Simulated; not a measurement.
Atomic calculation, with input and output: Li⁺

The Li⁺ ion in the configuration 1s2. The nucleus has an rms radius of 2.0945 fm. Computed at this level: Dirac Kohn-Sham, LDA (Slater exchange, Perdew-Wang correlation), spin-unpolarised, spherical densities, finite nucleus (the in-house radial solver).

The input:
```
Z 3
configuration [He] 2s0 2p0
relativity Dirac
functional lda,pw
spin unpolarised
j_filling average
nucleus finite rms 2.0945 fm
c 137.035999084
```

Energies in input and log are in hartree, lengths in bohr (the nuclear radius in fm).

Hardware: 1 CPU thread, shared host.

Log:
```
1s1/2   1   2.0000          -2.19012496
2s1/2   1   0.0000          -0.23996293
2p1/2   1   0.0000          -0.16796797
2p3/2   1   0.0000          -0.16795408
Etot -7.1429526951954365
Ekin 7.058612514678227
Encl -15.91557293069496
Eh 3.244105376341257
Exc -1.5300976555199601
err 3.365779374598679e-10
it 13
```

Slater integrals of the outer shells (hartree):

```tsv
integral	value
F0(1s1/2,1s1/2)	1.6221
F0(1s1/2,2s1/2)	0.3915
G0(1s1/2,2s1/2)	0.0293
F0(2s1/2,2s1/2)	0.2763
```

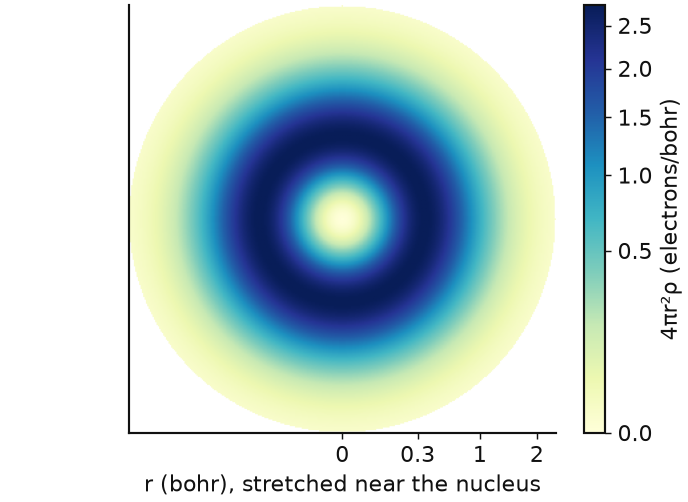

The radial density 4πr²ρ as a disc about the nucleus, with the radius drawn as r to the power 0.5. There is one bright ring, at r = 0.365 bohr.

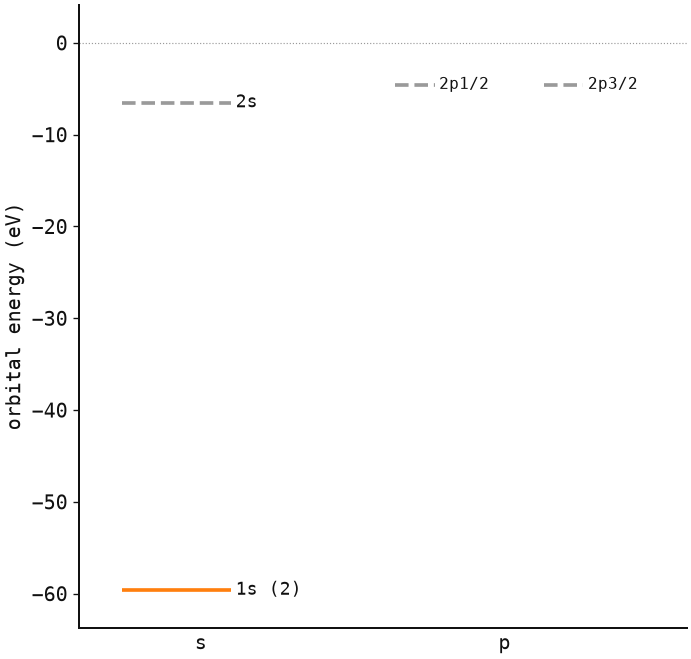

The outer levels are drawn by angular momentum (occupations in brackets, the lower j at the left of each column, empty levels dashed). The highest occupied level is 1s at −59.6 eV. The lowest empty level drawn is 2s at −6.53 eV. Spin-orbit splittings: 2p 0.000378 eV.

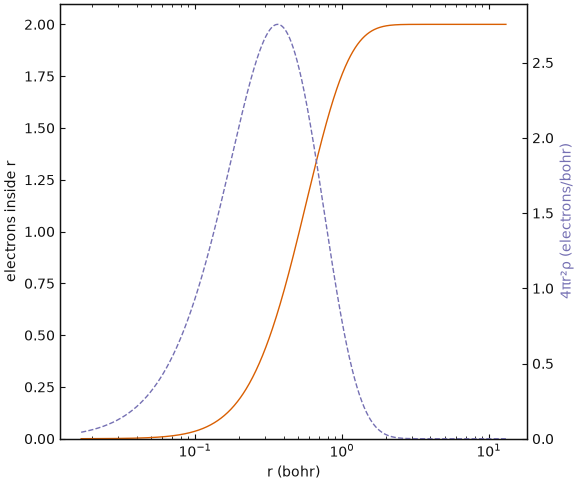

The number of electrons inside radius r (solid) and the radial density 4πr²ρ (dashed). The count levels off at 2 electrons. Half of them lie within 0.512 bohr, 90 % within 1.06 bohr and 99 % within 1.72 bohr. The radial density has a single maximum, so no shell boundary shows.

Summary:

| quantity | value |
| --- | --- |
| outcome | converged |
| total energy | −7.142953 hartree |
| kinetic energy | 7.058613 hartree |
| electron–nucleus energy | −15.915573 hartree |
| Hartree energy | 3.244105 hartree |
| exchange–correlation energy | −1.530098 hartree |
| radius at density 0.001 e/bohr³ | 1.86 bohr |
| SCF iterations | 13 |

Remarks:

The nucleus was changed on purpose (rms radius × 0.857), so it needn't be that of the element.

Cost: the run behind this needed 0.03 s (wall time) on one thread (processor not recorded).
